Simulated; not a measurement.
## PtSe$_{2}$: single-point calculation

PtSe$_{2}$ (P-3m1, 3 atoms in the cell), computed with DFT, PBE, all-electron LAPW, Dirac equation with spin-orbit coupling.

The run did not end well. It belongs to a series of runs on one base structure; here: spin-orbit coupling on, LAPW.

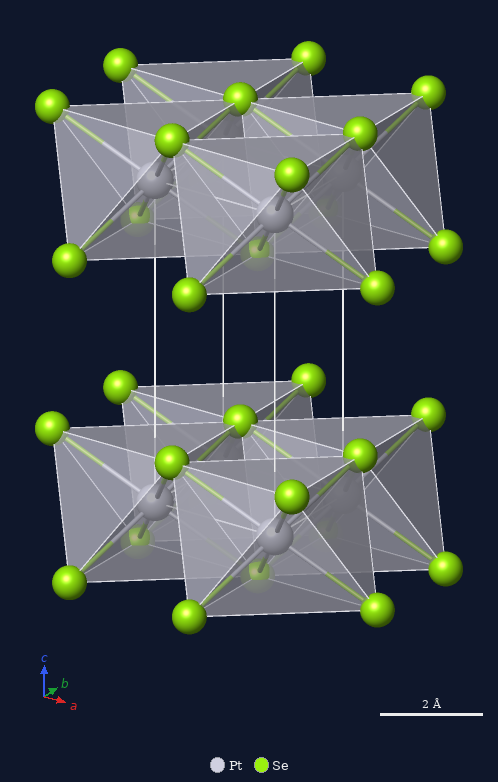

**Figure 1.** The structure as given in the input (polyhedral view of the cell of the calculation, seen slightly off an axis; polyhedra are completed across the faces of the cell).

Input
```yaml
crystal:
  lattice:
    - [3.7515277908, 0.0, 0.0]
    - [-1.8757638954, 3.2489183698, 0.0]
    - [0.0, 0.0, 6.5219367433]
  atoms:
    - { symbol: Pt, position: [0.0, 0.0, 0.0] }
    - { symbol: Se, position: [0.3333333333, 0.6666666667, 0.2003567022] }
    - { symbol: Se, position: [0.6666666667, 0.3333333333, 0.7996432978] }
kpoints:
  mp_grid: { grid: [11, 11, 7] }
  band_path:
    path:
      - [0.0, 0.0, 0.0]
      - [0.5, 0.0, 0.0]
      - [0.3333333333, 0.3333333333, 0.0]
      - [0.0, 0.0, 0.0]
      - [0.0, 0.0, 0.5]
      - [0.5, 0.0, 0.5]
      - [0.3333333333, 0.3333333333, 0.5]
      - [0.0, 0.0, 0.5]
      - [0.5, 0.0, 0.5]
    npoints: 8
scf:
  occupations: { method: fermi_dirac, width: 0.05 }
hamiltonian:
  xc: pbe
  pseudopotentials: { kind: all_electron, lapw: { basis_error: 0.0005 } }
output:
  forces: true
  stress: true
  eigenvalues: true
magnetization:
  noncollinear: true
  spin_orbit: true
```

Launch command:
```bash
dft run input.yaml --threads 1 --pin off --max-ram 3072MiB --backend cpu --events-out ev --progress --plain --runs-dir out
```

Log
```
LAPW: plane waves up to 9.313 Å⁻¹, error target 5.0e-4 eV per atom; Dirac's equation on spinors; Se in spheres of 1.217 Å, 24 of its electrons in bands; Pt in spheres of 1.313 Å, 42 of its electrons in bands (how accurate: hamiltonian.pseudopotentials.lapw.basis_error, Limitations)
Engine: dft, aarch64-unknown-linux-gnu
Pseudopotentials: kind: all_electron
Pseudopotential: Pt, LAPW, valence charge 42, lapw/all_electron/dirac/gaussian/Pt, Dirac's equation, gaussian nucleus
Pseudopotential: Se, LAPW, valence charge 24, lapw/all_electron/dirac/gaussian/Se, Dirac's equation, gaussian nucleus
Functional definition: PBE
  parameter kappa = 0.804
  parameter beta = 0.06672455060314922
  exchange = pbe_x(kappa = kappa, mu = beta*pi^2/3)
  correlation = pbe_c(beta = beta)
non-collinear run that drives no moment, with spin-orbit: no starting moment large enough to seed its density (crystal.atoms[].spin), no starting occupations that ask for one, no magnetisation constraint and no magnetic field, so the semilocal B_xc is pinned to zero
Crystal: 3 atoms, lattice volume = 79.492 Å³
Basis set: ecut = 330.4798716374408 eV, 1111 PW (Γ), exchange–correlation at level 2
Bands: 108, of which v1, the nominal top of the filled ones, is band 90 counted from 1 (89 counted from 0)
Symmetry: 12 space group operations + 12 with time reversal
Magnetic group: BNS 164.86 (UNI 1316), of the structure as read, at distance tolerance 4.3e-5 Å
k-points: 94 of 847
Non-local potential: Pt, projectors of the file, none
Non-local potential: Se, projectors of the file, none
Initial density: superposition of atomic densities (chi_scale 0.1, normalization cell, long waves kept (reshape's long-wave potential 0.12 eV rms))
Initial wavefunctions: plane waves of lowest kinetic energy (no species holds an atomic orbital)
Functional: x = pbe(κ = 0.804, μ = 0.2195149727645171), c = pbe(β = 0.06672455060314922)
iter 1 solved again at ethr=1.88e-3 eV; its pass at ethr=1.00e-1 eV (dr2=1.69e0 eV) is discarded
SCF iter   1: F=—  HF=-634125.227961 eV  |F-HF|=—  |Δ(HF+E_count)|=         —  Δρ=3.77e-2  dr2=1.69e0  dr2_m=0.00e0 (ungated)  ethr=1.88e-3  |M|=0.00e0 ∫|m|=0.00e0 μB  β_m=0.30  ⟨swp⟩=2.0  Hψ=62642  notcnv=0
preconditioner: auto → Resta (q_TF=auto, 2.785 Å⁻¹)  ε∞=3.8  [insulator: Δε(μ)=1.162 eV  Ē_g=11.695 eV  σ=0.050 eV  W_gap=1.00  n_scr=34 (ndim 8)  ℏωp=19.5 eV  f_vac=0.319  D(μ)=0.00/eV (n_scr^D=0)  ε∞_Penn≈3.8]
spin=Noncollinear: Resta preconditioning applied to the charge; magnetization (m_x, m_y, m_z) channels mix plain (no charge-response kernel on spin).
SCF iter   2: F=—  HF=-634124.465713 eV  |F-HF|=—  |Δ(HF+E_count)|=   7.62e-1  Δρ=1.34e-2  dr2=2.07e-1  dr2_m=0.00e0 (ungated)  ethr=1.88e-3  |M|=0.00e0 ∫|m|=0.00e0 μB  β_m=0.29  ⟨swp⟩=2.3  Hψ=31272  notcnv=0
SCF iter   3: F=—  HF=-634124.431887 eV  |F-HF|=—  |Δ(HF+E_count)|=         —  Δρ=1.07e-2  dr2=9.88e-2  dr2_m=0.00e0 (ungated)  ethr=2.30e-4  |M|=0.00e0 ∫|m|=0.00e0 μB  β_m=0.61  ⟨swp⟩=2.0  Hψ=30436  notcnv=0
the basis was enlarged: its passes take 5.0 MiB over the memory plan, 1 of 1 planned eigensolver slots
iter 4 solved again at ethr=7.95e-6 eV; its pass at ethr=1.10e-4 eV (dr2=7.15e-3 eV) is discarded
SCF iter   4: F=—  HF=-634124.418121 eV  |F-HF|=—  |Δ(HF+E_count)|=   1.38e-2  Δρ=2.25e-3  dr2=7.16e-3  dr2_m=0.00e0 (ungated)  ethr=7.95e-6  |M|=0.00e0 ∫|m|=0.00e0 μB  β_m=0.59  ⟨swp⟩=2.0  Hψ=51616  notcnv=0
SCF iter   5: F=—  HF=-634124.417085 eV  |F-HF|=—  |Δ(HF+E_count)|=   1.04e-3  Δρ=1.21e-3  dr2=2.09e-3  dr2_m=0.00e0 (ungated)  ethr=7.95e-6  |M|=0.00e0 ∫|m|=0.00e0 μB  β_m=0.79  ⟨swp⟩=2.0  Hψ=29520  notcnv=0
SCF iter   6: F=—  HF=-634124.417753 eV  |F-HF|=—  |Δ(HF+E_count)|=   6.68e-4  Δρ=3.40e-4  dr2=1.65e-4  dr2_m=0.00e0 (ungated)  ethr=2.32e-6  |M|=0.00e0 ∫|m|=0.00e0 μB  β_m=0.82  ⟨swp⟩=2.5  Hψ=29892  notcnv=0
SCF iter   7: F=—  HF=-634124.417924 eV  |F-HF|=—  |Δ(HF+E_count)|=   1.71e-4  Δρ=1.19e-4  dr2=2.17e-5  dr2_m=0.00e0 (ungated)  ethr=1.84e-7  |M|=0.00e0 ∫|m|=0.00e0 μB  β_m=0.80  ⟨swp⟩=3.0  Hψ=31026  notcnv=0
SCF iter   8: F=—  HF=-634124.417949 eV  |F-HF|=—  |Δ(HF+E_count)|=   2.43e-5  Δρ=4.84e-5  dr2=4.30e-6  dr2_m=0.00e0 (ungated)  ethr=2.41e-8  |M|=0.00e0 ∫|m|=0.00e0 μB  β_m=0.71  ⟨swp⟩=3.0  Hψ=31142  notcnv=0
SCF iter   9: F=—  HF=-634124.417951 eV  |F-HF|=—  |Δ(HF+E_count)|=   1.84e-6  Δρ=1.99e-5  dr2=5.84e-7  dr2_m=0.00e0 (ungated)  ethr=4.78e-9  |M|=0.00e0 ∫|m|=0.00e0 μB  β_m=0.81  ⟨swp⟩=3.0  Hψ=30552  notcnv=0
```

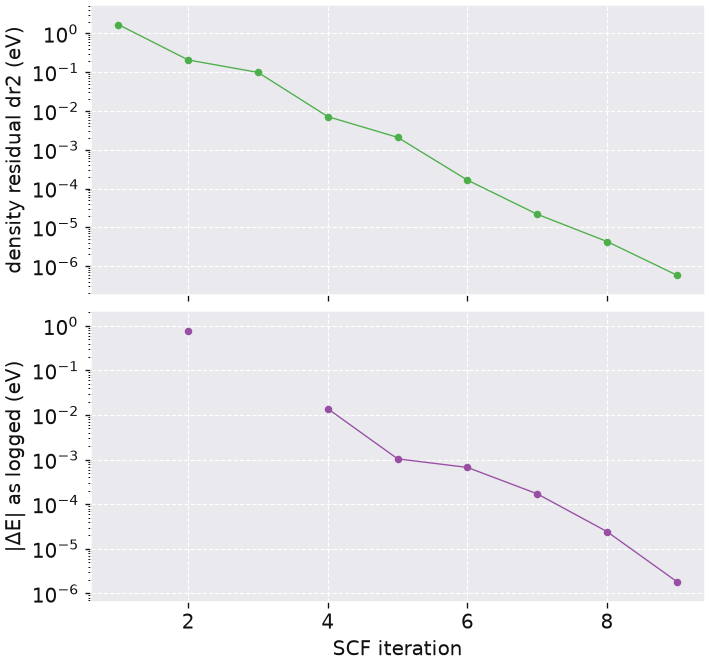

**Figure 2.** Convergence of the self-consistent field: density residual dr2 and size of the energy change against the SCF iteration. The run ended after 9 iterations.

Outcome

```json
{"quantity": "outcome", "value": "stopped at the time limit"}
{"quantity": "space group (tolerance 0.01 Å)", "value": "P-3m1 (164)"}
{"quantity": "hardware", "value": "1 thread of Arm Neoverse V1, 24 GiB of memory available, shared host"}
{"quantity": "wall time", "value": "19 min"}
{"quantity": "peak memory", "value": "2.3 GiB"}
```

What went wrong

The run was cut off by its time limit, so the output is incomplete.
